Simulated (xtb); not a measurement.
# GFN1-xTB run of CH9Ge2P (SMILES [CH3][GeH2][GeH2][PH2])

Aim: a geometry optimisation of CH9Ge2P. 

The results are computed with xtb 6.7.1 later snapshot.

9 further runs of the same task are left out: 9 set aside as unsound or not needed.

## Step 1: The structure to begin with

CH9Ge2P has 13 atoms, charge 0, and is taken as a singlet. As SMILES, `[CH3][GeH2][GeH2][PH2]`. The shape comes from GFN2-xTB, which is rough for such elements, and wasn't checked as a minimum. This is one conformer, not always the lowest. The run starts from this shape.

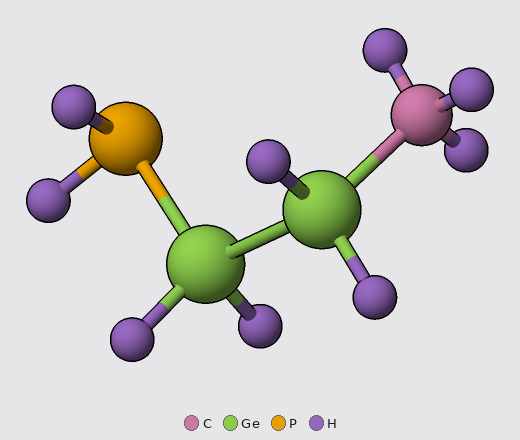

The structure, seen from a chosen angle (carbon pink, germanium green, phosphorus amber, hydrogen purple).

## Step 2: A geometry optimisation at GFN1-xTB

File input.xyz:

```xyz
13

C     -1.71714     0.32950     1.43009
Ge    -0.62796    -1.04761     0.53737
Ge     1.40063    -0.17031    -0.40671
P      1.13651     1.63111    -1.82240
H     -1.16648     0.76693     2.25970
H     -1.96475     1.12675     0.73290
H     -2.64304    -0.08756     1.81657
H     -1.47257    -1.72259    -0.52043
H     -0.33217    -2.15800     1.51630
H      2.31317     0.29719     0.71144
H      2.23431    -1.26990    -1.04469
H      2.36555     1.43057    -2.43239
H      0.47394     0.87392    -2.77773
```

The run is started by

```console
$ xtb input.xyz --gfn 1 --opt vtight -u 0 > input.out
```

The program printed:

```text
* xtb version 6.7.1
[...]
          :  # basis functions                  52          :
[...]
          :  # electrons                        26          :
[...]
          :  Hamiltonian                  GFN1-xTB          :
[...]
          :  net charge                          0          :
          :  unpaired electrons                  0          :
[...]
   *** convergence criteria satisfied after 13 iterations ***
[...]
   *** GEOMETRY OPTIMIZATION CONVERGED AFTER 37 ITERATIONS ***
[...]
   *** convergence criteria satisfied after 3 iterations ***
[...]
         ::                     SUMMARY                     ::
         :::::::::::::::::::::::::::::::::::::::::::::::::::::
         :: total energy             -12.956046722137 Eh    ::
         :: gradient norm              0.000032226048 Eh/a0 ::
         :: HOMO-LUMO gap              4.944003602864 eV    ::
         ::.................................................::
         :: SCC energy               -13.067982308867 Eh    ::
         :: -> electrostatic           0.025903140887 Eh    ::
         :: repulsion energy           0.117032089122 Eh    ::
         :: dispersion energy         -0.005096502393 Eh    ::
         :: halogen bond corr.         0.000000000000 Eh    ::
         :: add. restraining           0.000000000000 Eh    ::
         :: total charge              -0.000000000000 e     ::
         :::::::::::::::::::::::::::::::::::::::::::::::::::::
[...]
        13        2.0000           -0.4221667             -11.4877 (HOMO)
        14                         -0.2404779              -6.5437 (LUMO)
[...]
     #   Z sym  total        # sym  WBO       # sym  WBO       # sym  WBO
 ---------------------------------------------------------------------------
     1   6      3.979 --     2      1.031     7      0.949     6      0.946
                             5      0.944
     2  32      4.089 --     1      1.031     3      0.955     9      0.886
                             8      0.879
     3  32      4.221 --     4      1.187     2      0.955    11      0.882
                            10      0.878
     4  15      3.158 --     3      1.187    12      0.929    13      0.923
     5   1      0.998 --     1      0.944
     6   1      0.999 --     1      0.946
     7   1      0.998 --     1      0.949
     8   1      0.996 --     2      0.879
     9   1      0.996 --     2      0.886
    10   1      0.996 --     3      0.878
[...]
          | TOTAL ENERGY              -12.956046722137 Eh   |
          | GRADIENT NORM               0.000032226048 Eh/α |
          | HOMO-LUMO GAP               4.944003602864 eV   |
           -------------------------------------------------
[...]
```

Standard error:

```text
normal termination of xtb
```

It also wrote xtbopt.xyz:

```text
13
 energy: -12.956046722137 gnorm: 0.000032226048 xtb: 6.7.1
C           -1.66012560745642        0.35605564534926        1.30367540523067
Ge          -0.56155331070508       -1.08402691044052        0.53463954069103
Ge           1.45674877699658       -0.24908786206792       -0.37386875874978
P            1.11127043009141        1.62772432534491       -1.63045463712875
H           -1.11536821135471        0.89402770756659        2.08491912976255
H           -1.94709901910170        1.08954790288285        0.54486168564098
H           -2.57888740411441       -0.02687219853771        1.75273042872606
H           -1.37596172285914       -1.78695545916631       -0.51499848801849
H           -0.38028424622169       -2.13814354115239        1.58527561262386
H            2.34395113338895        0.14247379590907        0.77323758529659
H            2.27814104228786       -1.30627598275497       -1.04722965061759
H            2.19827226657201        1.45380436633881       -2.48211236773334
H            0.23089587247747        1.02772821072857       -2.53065548572372
```

Wall time 0.35 s (1 thread of Arm Neoverse V2, shared host).

Steps, from the record of the run:

```
step  energy from the first frame kept (eV)
   0                                 0.0000
   2                                -0.0263
   4                                -0.0321
   6                                -0.0334
   8                                -0.0351
  10                                -0.0358
  12                                -0.0360
  14                                -0.0361
  16                                -0.0365
  18                                -0.0368
  20                                -0.0370
  22                                -0.0371
  24                                -0.0371
  26                                -0.0371
  28                                -0.0371
  30                                -0.0372
  32                                -0.0372
  34                                -0.0372
  36                                -0.0372
```

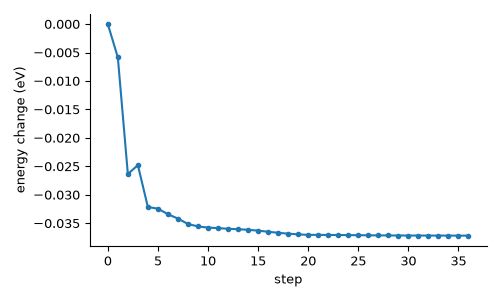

Energy along the run.

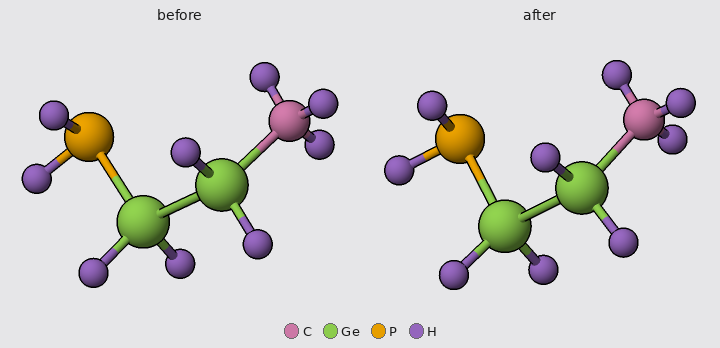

Before and after, at one scale.

After the run. Bond lengths: C1–Ge2 1.968 Å, Ge2–Ge3 2.366 Å, Ge3–P4 2.285 Å, C1–H5 1.094 Å, C1–H6 1.094 Å, C1–H7 1.092 Å, Ge2–H8 1.503 Å, Ge2–H9 1.499 Å, Ge3–H10 1.502 Å, Ge3–H11 1.499 Å, P4–H12 1.392 Å, P4–H13 1.395 Å. Some angles: C1–Ge2–Ge3 111.6°, Ge2–Ge3–P4 111.8°, C1–Ge2–H8 108.2°, C1–Ge2–H9 107.9°, Ge3–Ge2–H8 111.0°, Ge3–Ge2–H9 114.5°, Ge2–C1–H5 111.2°, Ge2–C1–H6 111.5°, Ge2–C1–H7 112.0°, Ge2–Ge3–H10 107.6°.

## Step 3: What came out

Level: GFN1-xTB.

| quantity | value |
| --- | --- |
| total energy at the end | -12.95605 Eh |
| dipole moment | 1.54 D |
| HOMO energy | -11.49 eV |
| LUMO energy | -6.54 eV |
| HOMO–LUMO gap | 4.94 eV |
| dispersion energy | -13.38 kJ/mol |

What this shows: At the final geometry: Bond lengths: C1–Ge2 1.968 Å, Ge2–Ge3 2.366 Å, Ge3–P4 2.285 Å, C1–H5 1.094 Å, C1–H6 1.094 Å, C1–H7 1.092 Å, Ge2–H8 1.503 Å, Ge2–H9 1.499 Å, Ge3–H10 1.502 Å, Ge3–H11 1.499 Å, P4–H12 1.392 Å, P4–H13 1.395 Å. Some angles: C1–Ge2–Ge3 111.6°, Ge2–Ge3–P4 111.8°, C1–Ge2–H8 108.2°, C1–Ge2–H9 107.9°, Ge3–Ge2–H8 111.0°, Ge3–Ge2–H9 114.5°, Ge2–C1–H5 111.2°, Ge2–C1–H6 111.5°, Ge2–C1–H7 112.0°, Ge2–Ge3–H10 107.6°. The optimisation took 37 steps and changed the energy by -0.037 eV.
